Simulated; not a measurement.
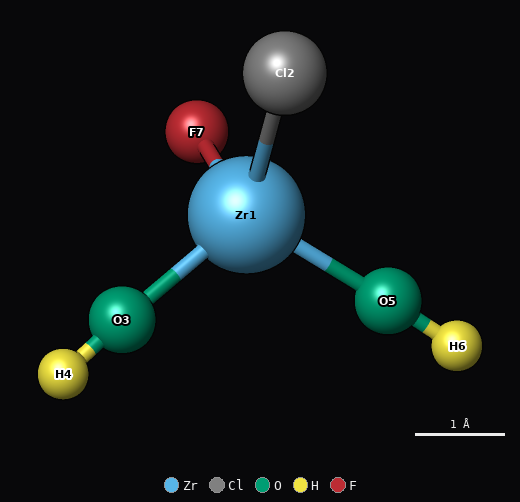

**Figure 1.** The input geometry (ball-and-stick view, seen at a tilt; atoms are numbered from 1 in the order of the input). Sticks mark near contacts.

**ZrH₂ClO₂F: molecular dynamics (part 1 of 2)**

System: ZrH₂ClO₂F.
Method: RHF/def2-SVP.

It belongs to a series of runs on one base structure; here: dynamics from the start. Figures and captions count atoms from 1; the log counts them from 0 in places.

## Input file
```yaml
crystal:
  periodic: [false, false, false]
  atoms:
    - { symbol: Zr, position_ang: [-0.122366, -0.218514, 0.062274] }
    - { symbol: Cl, position_ang: [-0.040382, -0.01951, 2.457666] }
    - { symbol: O, position_ang: [1.64859, -0.307117, -0.638052] }
    - { symbol: H, position_ang: [2.518528, -0.3143, -0.995406] }
    - { symbol: O, position_ang: [-1.071165, 1.261803, -0.674549] }
    - { symbol: H, position_ang: [-1.508079, 2.006616, -1.047208] }
    - { symbol: F, position_ang: [-1.045127, -1.829278, -0.400326] }
basis:
  gaussian: { orbitals: def2-SVP }
hamiltonian:
  xc: hf
md:
  timestep: 0.5
  n_steps: 150
  ensemble: nve_milne
  temperature: 1000.0
  initial_velocities: maxwell_boltzmann
  seed: 459453
```

Run as:
```bash
dft run input.yaml --threads 1 --pin off --max-ram 2048MiB --backend cpu --events-out ev --progress --plain --runs-dir out
```

## Output
```
Engine: dft, aarch64-unknown-linux-gnu
Functional definition: HF
  exchange = exact_x
  correlation = 0
1050 factors; integrals over basis functions are off by at most 2.3e-4 eV
mean field evaluation 1: about -20574.0079 eV, gradient 6.0e1 eV
mean field evaluation 2: about -20574.0945 eV, gradient 6.0e1 eV
mean field evaluation 4: about -20580.5865 eV, gradient 2.4e0 eV
mean field evaluation 8: about -20580.6351 eV, gradient 1.2e-1 eV
mean field -20580.63513827 eV, -756.3243912760 hartree, gradient 2.5e-5 eV, S^2 0.000000; 0 other end points of the search recorded, 0 dependent functions left out
the calculation of the forces begins
reference -20580.63513827 eV, -756.3243912760 hartree; 28, 28 occupied and 73, 73 virtual orbitals, 1050 factors
md step     0: t =     0.00 fs  T =  1000.0 K  F+E_penalty+E_count = -20580.63513827 eV  E_kin = 0.646300 eV  conserved = -20579.98883828 eV  (41 SCF iters)
these checks for a lower state are left out or cut short: starts, cluster_reference, orbital_swaps, neighbouring_geometries, increment
1050 factors; integrals over basis functions are off by at most 2.3e-4 eV
mean field evaluation 16: about -20580.4496 eV, gradient 6.3e-3 eV
mean field -20580.63230348 eV, -756.3242870994 hartree, gradient 1.3e-5 eV, S^2 0.000000; 0 other end points of the search recorded, 0 dependent functions left out
the calculation of the forces begins
reference -20580.63230348 eV, -756.3242870994 hartree; 28, 28 occupied and 73, 73 virtual orbitals, 1050 factors
md step     1: t =     0.50 fs  T =   995.7 K  F+E_penalty+E_count = -20580.63230348 eV  E_kin = 0.643518 eV  conserved = -20579.98878520 eV  (38 SCF iters)
[... from here on the SCF iterations and repeated set-up lines of each step are left out, up to the last step ...]
md step     2: t =     1.00 fs  T =   984.5 K  F+E_penalty+E_count = -20580.62512626 eV  E_kin = 0.636312 eV  conserved = -20579.98881398 eV  (38 SCF iters)
md step     3: t =     1.50 fs  T =   971.0 K  F+E_penalty+E_count = -20580.61640021 eV  E_kin = 0.627554 eV  conserved = -20579.98884659 eV  (38 SCF iters)
md step     4: t =     2.00 fs  T =   959.8 K  F+E_penalty+E_count = -20580.60915216 eV  E_kin = 0.620323 eV  conserved = -20579.98882902 eV  (38 SCF iters)
md step     5: t =     2.50 fs  T =   953.6 K  F+E_penalty+E_count = -20580.60516839 eV  E_kin = 0.616342 eV  conserved = -20579.98882671 eV  (38 SCF iters)
md step     6: t =     3.00 fs  T =   952.1 K  F+E_penalty+E_count = -20580.60413694 eV  E_kin = 0.615317 eV  conserved = -20579.98882035 eV  (38 SCF iters)
md step     7: t =     3.50 fs  T =   951.5 K  F+E_penalty+E_count = -20580.60376492 eV  E_kin = 0.614927 eV  conserved = -20579.98883828 eV  (38 SCF iters)
md step     8: t =     4.00 fs  T =   947.2 K  F+E_penalty+E_count = -20580.60099049 eV  E_kin = 0.612156 eV  conserved = -20579.98883489 eV  (38 SCF iters)
md step     9: t =     4.50 fs  T =   935.8 K  F+E_penalty+E_count = -20580.59362278 eV  E_kin = 0.604821 eV  conserved = -20579.98880143 eV  (38 SCF iters)
md step    10: t =     5.00 fs  T =   917.4 K  F+E_penalty+E_count = -20580.58178638 eV  E_kin = 0.592946 eV  conserved = -20579.98884075 eV  (38 SCF iters)
md step    11: t =     5.50 fs  T =   896.2 K  F+E_penalty+E_count = -20580.56806896 eV  E_kin = 0.579230 eV  conserved = -20579.98883895 eV  (38 SCF iters)
md step    12: t =     6.00 fs  T =   877.5 K  F+E_penalty+E_count = -20580.55591978 eV  E_kin = 0.567100 eV  conserved = -20579.98881976 eV  (38 SCF iters)
md step    13: t =     6.50 fs  T =   864.1 K  F+E_penalty+E_count = -20580.54729487 eV  E_kin = 0.558462 eV  conserved = -20579.98883323 eV  (38 SCF iters)
md step    14: t =     7.00 fs  T =   854.7 K  F+E_penalty+E_count = -20580.54121884 eV  E_kin = 0.552388 eV  conserved = -20579.98883105 eV  (38 SCF iters)
md step    15: t =     7.50 fs  T =   844.5 K  F+E_penalty+E_count = -20580.53465817 eV  E_kin = 0.545822 eV  conserved = -20579.98883610 eV  (38 SCF iters)
md step    16: t =     8.00 fs  T =   829.3 K  F+E_penalty+E_count = -20580.52479182 eV  E_kin = 0.535975 eV  conserved = -20579.98881633 eV  (38 SCF iters)
md step    17: t =     8.50 fs  T =   807.8 K  F+E_penalty+E_count = -20580.51087569 eV  E_kin = 0.522054 eV  conserved = -20579.98882162 eV  (38 SCF iters)
md step    18: t =     9.00 fs  T =   782.6 K  F+E_penalty+E_count = -20580.49460745 eV  E_kin = 0.505774 eV  conserved = -20579.98883323 eV  (38 SCF iters)
md step    19: t =     9.50 fs  T =   758.4 K  F+E_penalty+E_count = -20580.47898007 eV  E_kin = 0.490151 eV  conserved = -20579.98882858 eV  (38 SCF iters)
md step    20: t =    10.00 fs  T =   739.4 K  F+E_penalty+E_count = -20580.46669184 eV  E_kin = 0.477862 eV  conserved = -20579.98882942 eV  (38 SCF iters)
md step    21: t =    10.50 fs  T =   727.2 K  F+E_penalty+E_count = -20580.45878691 eV  E_kin = 0.469973 eV  conserved = -20579.98881413 eV  (63 SCF iters)
md step    22: t =    11.00 fs  T =   719.9 K  F+E_penalty+E_count = -20580.45414812 eV  E_kin = 0.465302 eV  conserved = -20579.98884647 eV  (38 SCF iters)
md step    23: t =    11.50 fs  T =   713.7 K  F+E_penalty+E_count = -20580.45008981 eV  E_kin = 0.461259 eV  conserved = -20579.98883080 eV  (38 SCF iters)
md step    24: t =    12.00 fs  T =   703.8 K  F+E_penalty+E_count = -20580.44367017 eV  E_kin = 0.454876 eV  conserved = -20579.98879423 eV  (39 SCF iters)
md step    25: t =    12.50 fs  T =   687.9 K  F+E_penalty+E_count = -20580.43341046 eV  E_kin = 0.444557 eV  conserved = -20579.98885297 eV  (38 SCF iters)
md step    26: t =    13.00 fs  T =   667.7 K  F+E_penalty+E_count = -20580.42037164 eV  E_kin = 0.431536 eV  conserved = -20579.98883536 eV  (39 SCF iters)
md step    27: t =    13.50 fs  T =   648.1 K  F+E_penalty+E_count = -20580.40768489 eV  E_kin = 0.418877 eV  conserved = -20579.98880826 eV  (39 SCF iters)
md step    28: t =    14.00 fs  T =   634.0 K  F+E_penalty+E_count = -20580.39856959 eV  E_kin = 0.409724 eV  conserved = -20579.98884553 eV  (39 SCF iters)
md step    29: t =    14.50 fs  T =   626.9 K  F+E_penalty+E_count = -20580.39400279 eV  E_kin = 0.405164 eV  conserved = -20579.98883902 eV  (38 SCF iters)
md step    30: t =    15.00 fs  T =   624.0 K  F+E_penalty+E_count = -20580.39209199 eV  E_kin = 0.403265 eV  conserved = -20579.98882678 eV  (38 SCF iters)
md step    31: t =    15.50 fs  T =   620.0 K  F+E_penalty+E_count = -20580.38950538 eV  E_kin = 0.400686 eV  conserved = -20579.98881922 eV  (38 SCF iters)
md step    32: t =    16.00 fs  T =   611.1 K  F+E_penalty+E_count = -20580.38376393 eV  E_kin = 0.394935 eV  conserved = -20579.98882877 eV  (40 SCF iters)
md step    33: t =    16.50 fs  T =   597.1 K  F+E_penalty+E_count = -20580.37475031 eV  E_kin = 0.385923 eV  conserved = -20579.98882700 eV  (39 SCF iters)
md step    34: t =    17.00 fs  T =   581.3 K  F+E_penalty+E_count = -20580.36450661 eV  E_kin = 0.375685 eV  conserved = -20579.98882189 eV  (40 SCF iters)
md step    35: t =    17.50 fs  T =   568.0 K  F+E_penalty+E_count = -20580.35593509 eV  E_kin = 0.367106 eV  conserved = -20579.98882921 eV  (40 SCF iters)
md step    36: t =    18.00 fs  T =   560.7 K  F+E_penalty+E_count = -20580.35118142 eV  E_kin = 0.362362 eV  conserved = -20579.98881941 eV  (39 SCF iters)
md step    37: t =    18.50 fs  T =   559.7 K  F+E_penalty+E_count = -20580.35055191 eV  E_kin = 0.361709 eV  conserved = -20579.98884304 eV  (39 SCF iters)
md step    38: t =    19.00 fs  T =   562.5 K  F+E_penalty+E_count = -20580.35237929 eV  E_kin = 0.363556 eV  conserved = -20579.98882363 eV  (40 SCF iters)
md step    39: t =    19.50 fs  T =   564.6 K  F+E_penalty+E_count = -20580.35373673 eV  E_kin = 0.364933 eV  conserved = -20579.98880407 eV  (40 SCF iters)
md step    40: t =    20.00 fs  T =   561.9 K  F+E_penalty+E_count = -20580.35197844 eV  E_kin = 0.363125 eV  conserved = -20579.98885332 eV  (40 SCF iters)
md step    41: t =    20.50 fs  T =   553.1 K  F+E_penalty+E_count = -20580.34631643 eV  E_kin = 0.357493 eV  conserved = -20579.98882389 eV  (40 SCF iters)
md step    42: t =    21.00 fs  T =   541.1 K  F+E_penalty+E_count = -20580.33849703 eV  E_kin = 0.349685 eV  conserved = -20579.98881205 eV  (40 SCF iters)
md step    43: t =    21.50 fs  T =   530.8 K  F+E_penalty+E_count = -20580.33188930 eV  E_kin = 0.343039 eV  conserved = -20579.98885007 eV  (39 SCF iters)
md step    44: t =    22.00 fs  T =   526.6 K  F+E_penalty+E_count = -20580.32918414 eV  E_kin = 0.340346 eV  conserved = -20579.98883818 eV  (38 SCF iters)
md step    45: t =    22.50 fs  T =   528.7 K  F+E_penalty+E_count = -20580.33050038 eV  E_kin = 0.341671 eV  conserved = -20579.98882904 eV  (39 SCF iters)
md step    46: t =    23.00 fs  T =   533.0 K  F+E_penalty+E_count = -20580.33327309 eV  E_kin = 0.344452 eV  conserved = -20579.98882158 eV  (39 SCF iters)
md step    47: t =    23.50 fs  T =   534.2 K  F+E_penalty+E_count = -20580.33406152 eV  E_kin = 0.345227 eV  conserved = -20579.98883482 eV  (40 SCF iters)
md step    48: t =    24.00 fs  T =   529.2 K  F+E_penalty+E_count = -20580.33084343 eV  E_kin = 0.342015 eV  conserved = -20579.98882797 eV  (40 SCF iters)
md step    49: t =    24.50 fs  T =   518.7 K  F+E_penalty+E_count = -20580.32403055 eV  E_kin = 0.335219 eV  conserved = -20579.98881135 eV  (40 SCF iters)
md step    50: t =    25.00 fs  T =   506.2 K  F+E_penalty+E_count = -20580.31597157 eV  E_kin = 0.327140 eV  conserved = -20579.98883150 eV  (40 SCF iters)
md step    51: t =    25.50 fs  T =   496.1 K  F+E_penalty+E_count = -20580.30946466 eV  E_kin = 0.320636 eV  conserved = -20579.98882892 eV  (40 SCF iters)
md step    52: t =    26.00 fs  T =   491.2 K  F+E_penalty+E_count = -20580.30627016 eV  E_kin = 0.317439 eV  conserved = -20579.98883077 eV  (40 SCF iters)
md step    53: t =    26.50 fs  T =   491.2 K  F+E_penalty+E_count = -20580.30626532 eV  E_kin = 0.317445 eV  conserved = -20579.98882049 eV  (40 SCF iters)
md step    54: t =    27.00 fs  T =   493.0 K  F+E_penalty+E_count = -20580.30742527 eV  E_kin = 0.318604 eV  conserved = -20579.98882094 eV  (64 SCF iters)
md step    55: t =    27.50 fs  T =   492.0 K  F+E_penalty+E_count = -20580.30684330 eV  E_kin = 0.317999 eV  conserved = -20579.98884389 eV  (39 SCF iters)
md step    56: t =    28.00 fs  T =   485.0 K  F+E_penalty+E_count = -20580.30229637 eV  E_kin = 0.313484 eV  conserved = -20579.98881233 eV  (39 SCF iters)
md step    57: t =    28.50 fs  T =   471.7 K  F+E_penalty+E_count = -20580.29366954 eV  E_kin = 0.304847 eV  conserved = -20579.98882291 eV  (39 SCF iters)
md step    58: t =    29.00 fs  T =   455.6 K  F+E_penalty+E_count = -20580.28331990 eV  E_kin = 0.294474 eV  conserved = -20579.98884607 eV  (38 SCF iters)
md step    59: t =    29.50 fs  T =   442.3 K  F+E_penalty+E_count = -20580.27470070 eV  E_kin = 0.285871 eV  conserved = -20579.98883012 eV  (39 SCF iters)
md step    60: t =    30.00 fs  T =   435.2 K  F+E_penalty+E_count = -20580.27008569 eV  E_kin = 0.281250 eV  conserved = -20579.98883564 eV  (38 SCF iters)
md step    61: t =    30.50 fs  T =   433.4 K  F+E_penalty+E_count = -20580.26891995 eV  E_kin = 0.280095 eV  conserved = -20579.98882459 eV  (38 SCF iters)
md step    62: t =    31.00 fs  T =   432.3 K  F+E_penalty+E_count = -20580.26825259 eV  E_kin = 0.279415 eV  conserved = -20579.98883804 eV  (38 SCF iters)
md step    63: t =    31.50 fs  T =   427.2 K  F+E_penalty+E_count = -20580.26490914 eV  E_kin = 0.276078 eV  conserved = -20579.98883066 eV  (40 SCF iters)
md step    64: t =    32.00 fs  T =   415.8 K  F+E_penalty+E_count = -20580.25751317 eV  E_kin = 0.268708 eV  conserved = -20579.98880501 eV  (40 SCF iters)
md step    65: t =    32.50 fs  T =   399.7 K  F+E_penalty+E_count = -20580.24718347 eV  E_kin = 0.258349 eV  conserved = -20579.98883413 eV  (40 SCF iters)
md step    66: t =    33.00 fs  T =   383.5 K  F+E_penalty+E_count = -20580.23667852 eV  E_kin = 0.247844 eV  conserved = -20579.98883499 eV  (40 SCF iters)
md step    67: t =    33.50 fs  T =   371.4 K  F+E_penalty+E_count = -20580.22884343 eV  E_kin = 0.240023 eV  conserved = -20579.98882055 eV  (40 SCF iters)
md step    68: t =    34.00 fs  T =   365.8 K  F+E_penalty+E_count = -20580.22521495 eV  E_kin = 0.236394 eV  conserved = -20579.98882104 eV  (40 SCF iters)
md step    69: t =    34.50 fs  T =   365.8 K  F+E_penalty+E_count = -20580.22526982 eV  E_kin = 0.236434 eV  conserved = -20579.98883600 eV  (40 SCF iters)
md step    70: t =    35.00 fs  T =   368.1 K  F+E_penalty+E_count = -20580.22675192 eV  E_kin = 0.237917 eV  conserved = -20579.98883518 eV  (40 SCF iters)
md step    71: t =    35.50 fs  T =   368.3 K  F+E_penalty+E_count = -20580.22681732 eV  E_kin = 0.238014 eV  conserved = -20579.98880345 eV  (38 SCF iters)
md step    72: t =    36.00 fs  T =   363.3 K  F+E_penalty+E_count = -20580.22364749 eV  E_kin = 0.234812 eV  conserved = -20579.98883535 eV  (38 SCF iters)
md step    73: t =    36.50 fs  T =   354.2 K  F+E_penalty+E_count = -20580.21775918 eV  E_kin = 0.228919 eV  conserved = -20579.98884068 eV  (38 SCF iters)
md step    74: t =    37.00 fs  T =   345.2 K  F+E_penalty+E_count = -20580.21191301 eV  E_kin = 0.223097 eV  conserved = -20579.98881565 eV  (38 SCF iters)
md step    75: t =    37.50 fs  T =   341.3 K  F+E_penalty+E_count = -20580.20945686 eV  E_kin = 0.220614 eV  conserved = -20579.98884292 eV  (38 SCF iters)
md step    76: t =    38.00 fs  T =   345.2 K  F+E_penalty+E_count = -20580.21194040 eV  E_kin = 0.223110 eV  conserved = -20579.98883059 eV  (38 SCF iters)
md step    77: t =    38.50 fs  T =   354.5 K  F+E_penalty+E_count = -20580.21794381 eV  E_kin = 0.229111 eV  conserved = -20579.98883310 eV  (38 SCF iters)
md step    78: t =    39.00 fs  T =   364.1 K  F+E_penalty+E_count = -20580.22413162 eV  E_kin = 0.235298 eV  conserved = -20579.98883407 eV  (38 SCF iters)
md step    79: t =    39.50 fs  T =   369.3 K  F+E_penalty+E_count = -20580.22750266 eV  E_kin = 0.238694 eV  conserved = -20579.98880878 eV  (38 SCF iters)
md step    80: t =    40.00 fs  T =   368.9 K  F+E_penalty+E_count = -20580.22723867 eV  E_kin = 0.238408 eV  conserved = -20579.98883112 eV  (38 SCF iters)
md step    81: t =    40.50 fs  T =   365.3 K  F+E_penalty+E_count = -20580.22492201 eV  E_kin = 0.236086 eV  conserved = -20579.98883628 eV  (38 SCF iters)
md step    82: t =    41.00 fs  T =   363.0 K  F+E_penalty+E_count = -20580.22340139 eV  E_kin = 0.234583 eV  conserved = -20579.98881846 eV  (39 SCF iters)
md step    83: t =    41.50 fs  T =   365.7 K  F+E_penalty+E_count = -20580.22517431 eV  E_kin = 0.236355 eV  conserved = -20579.98881962 eV  (40 SCF iters)
md step    84: t =    42.00 fs  T =   374.8 K  F+E_penalty+E_count = -20580.23104937 eV  E_kin = 0.242204 eV  conserved = -20579.98884587 eV  (38 SCF iters)
md step    85: t =    42.50 fs  T =   388.3 K  F+E_penalty+E_count = -20580.23976705 eV  E_kin = 0.250935 eV  conserved = -20579.98883184 eV  (38 SCF iters)
md step    86: t =    43.00 fs  T =   401.9 K  F+E_penalty+E_count = -20580.24851759 eV  E_kin = 0.259721 eV  conserved = -20579.98879665 eV  (38 SCF iters)
md step    87: t =    43.50 fs  T =   410.7 K  F+E_penalty+E_count = -20580.25430330 eV  E_kin = 0.265456 eV  conserved = -20579.98884768 eV  (38 SCF iters)
md step    88: t =    44.00 fs  T =   412.8 K  F+E_penalty+E_count = -20580.25565469 eV  E_kin = 0.266817 eV  conserved = -20579.98883739 eV  (63 SCF iters)
md step    89: t =    44.50 fs  T =   409.7 K  F+E_penalty+E_count = -20580.25360847 eV  E_kin = 0.264809 eV  conserved = -20579.98879898 eV  (39 SCF iters)
md step    90: t =    45.00 fs  T =   405.9 K  F+E_penalty+E_count = -20580.25121132 eV  E_kin = 0.262360 eV  conserved = -20579.98885157 eV  (38 SCF iters)
md step    91: t =    45.50 fs  T =   406.3 K  F+E_penalty+E_count = -20580.25142627 eV  E_kin = 0.262589 eV  conserved = -20579.98883735 eV  (38 SCF iters)
md step    92: t =    46.00 fs  T =   411.7 K  F+E_penalty+E_count = -20580.25492280 eV  E_kin = 0.266102 eV  conserved = -20579.98882088 eV  (38 SCF iters)
md step    93: t =    46.50 fs  T =   418.9 K  F+E_penalty+E_count = -20580.25954659 eV  E_kin = 0.270707 eV  conserved = -20579.98883994 eV  (38 SCF iters)
md step    94: t =    47.00 fs  T =   422.4 K  F+E_penalty+E_count = -20580.26181442 eV  E_kin = 0.272995 eV  conserved = -20579.98881958 eV  (39 SCF iters)
md step    95: t =    47.50 fs  T =   418.5 K  F+E_penalty+E_count = -20580.25932068 eV  E_kin = 0.270498 eV  conserved = -20579.98882285 eV  (38 SCF iters)
md step    96: t =    48.00 fs  T =   407.4 K  F+E_penalty+E_count = -20580.25212578 eV  E_kin = 0.263291 eV  conserved = -20579.98883456 eV  (38 SCF iters)
md step    97: t =    48.50 fs  T =   392.5 K  F+E_penalty+E_count = -20580.24249816 eV  E_kin = 0.253677 eV  conserved = -20579.98882121 eV  (38 SCF iters)
md step    98: t =    49.00 fs  T =   378.6 K  F+E_penalty+E_count = -20580.23350580 eV  E_kin = 0.244690 eV  conserved = -20579.98881590 eV  (39 SCF iters)
md step    99: t =    49.50 fs  T =   369.0 K  F+E_penalty+E_count = -20580.22735381 eV  E_kin = 0.238505 eV  conserved = -20579.98884913 eV  (40 SCF iters)
md step   100: t =    50.00 fs  T =   364.4 K  F+E_penalty+E_count = -20580.22437171 eV  E_kin = 0.235541 eV  conserved = -20579.98883036 eV  (40 SCF iters)
md step   101: t =    50.50 fs  T =   362.1 K  F+E_penalty+E_count = -20580.22283609 eV  E_kin = 0.234041 eV  conserved = -20579.98879509 eV  (39 SCF iters)
md step   102: t =    51.00 fs  T =   357.4 K  F+E_penalty+E_count = -20580.21981217 eV  E_kin = 0.230956 eV  conserved = -20579.98885597 eV  (38 SCF iters)
md step   103: t =    51.50 fs  T =   346.5 K  F+E_penalty+E_count = -20580.21277230 eV  E_kin = 0.223939 eV  conserved = -20579.98883292 eV  (38 SCF iters)
md step   104: t =    52.00 fs  T =   328.6 K  F+E_penalty+E_count = -20580.20115116 eV  E_kin = 0.212361 eV  conserved = -20579.98879050 eV  (38 SCF iters)
md step   105: t =    52.50 fs  T =   306.6 K  F+E_penalty+E_count = -20580.18698573 eV  E_kin = 0.198127 eV  conserved = -20579.98885863 eV  (38 SCF iters)
md step   106: t =    53.00 fs  T =   286.2 K  F+E_penalty+E_count = -20580.17379696 eV  E_kin = 0.184958 eV  conserved = -20579.98883908 eV  (39 SCF iters)
md step   107: t =    53.50 fs  T =   271.5 K  F+E_penalty+E_count = -20580.16426238 eV  E_kin = 0.175449 eV  conserved = -20579.98881303 eV  (38 SCF iters)
md step   108: t =    54.00 fs  T =   262.3 K  F+E_penalty+E_count = -20580.15835656 eV  E_kin = 0.169511 eV  conserved = -20579.98884577 eV  (38 SCF iters)
md step   109: t =    54.50 fs  T =   254.7 K  F+E_penalty+E_count = -20580.15341650 eV  E_kin = 0.164587 eV  conserved = -20579.98882904 eV  (38 SCF iters)
md step   110: t =    55.00 fs  T =   243.5 K  F+E_penalty+E_count = -20580.14621018 eV  E_kin = 0.157391 eV  conserved = -20579.98881892 eV  (39 SCF iters)
md step   111: t =    55.50 fs  T =   226.4 K  F+E_penalty+E_count = -20580.13514633 eV  E_kin = 0.146316 eV  conserved = -20579.98882990 eV  (38 SCF iters)
md step   112: t =    56.00 fs  T =   204.7 K  F+E_penalty+E_count = -20580.12115181 eV  E_kin = 0.132329 eV  conserved = -20579.98882321 eV  (39 SCF iters)
md step   113: t =    56.50 fs  T =   182.8 K  F+E_penalty+E_count = -20580.10696564 eV  E_kin = 0.118148 eV  conserved = -20579.98881755 eV  (39 SCF iters)
md step   114: t =    57.00 fs  T =   165.1 K  F+E_penalty+E_count = -20580.09553090 eV  E_kin = 0.106688 eV  conserved = -20579.98884321 eV  (39 SCF iters)
```

The run behind this (7 atoms in its input) took 5.6 min of wall time on one thread of Arm Neoverse V1, with a peak memory of 0.19 GiB. The host was shared with other jobs. The program was a development build.
